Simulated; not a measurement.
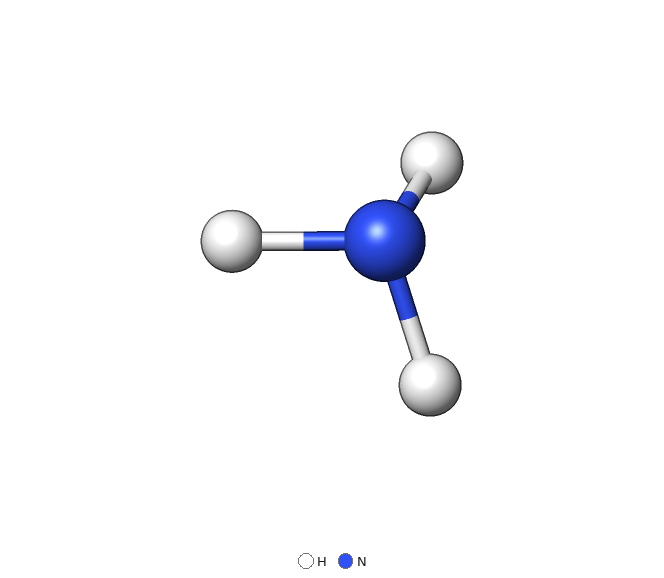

Harmonic vibrations computed with RKS PBE0-D4/def2-TZVP at a stationary point of the same level.

Is this a minimum or a saddle point?

Answer. A minimum: no imaginary frequency, and the lowest mode lies at 1031 cm⁻¹.

How many vibrational modes are there, and where do they lie?

Answer. 6 modes: 1031, 1669, 1670, 3502, 3631, 3631 cm⁻¹.

Cost: the PBE0-D4/def2-TZVP vibrational analysis behind this (4 atoms in its input) took 8.6 s of wall time on 4 threads of AMD EPYC. The host was shared, and the program was a development build.
